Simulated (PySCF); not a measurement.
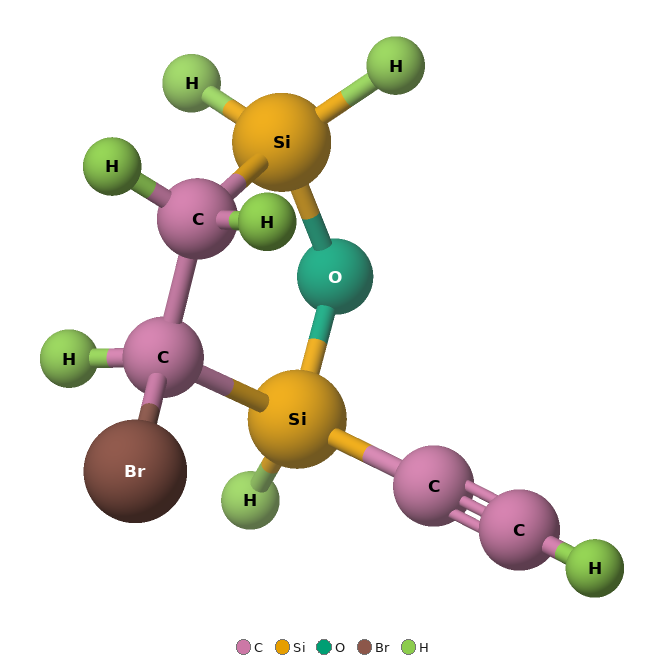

Computed geometry: GFN2-xTB optimisation. No frequency run is at hand to confirm it as a minimum. Level of theory: B3LYP/def2-SVPD, gas phase (PySCF 2.14.0). Excitations: vertical, linear response.

### Estimate the dipole moment.

1.21 D.

### What is the LUMO energy (Kohn–Sham orbital)?

−1.04 eV.

### What is the HOMO energy (Kohn–Sham orbital)?

−7.33 eV.

### Estimate the mean static polarisability.

115.7 bohr³.

The geometry is semi-empirical. Around Br, Si such bond lengths and angles can be off by a tenth of an ångström or more and by several degrees, and values that hang on the shape move with them.

Cost: the TDDFT B3LYP/def2-SVPD run behind this (15 atoms in its input) took 91 s (wall time) on one thread of AMD EPYC 7R43, with a peak memory of 0.98 GiB. The host was shared with other jobs, which can slow a run.
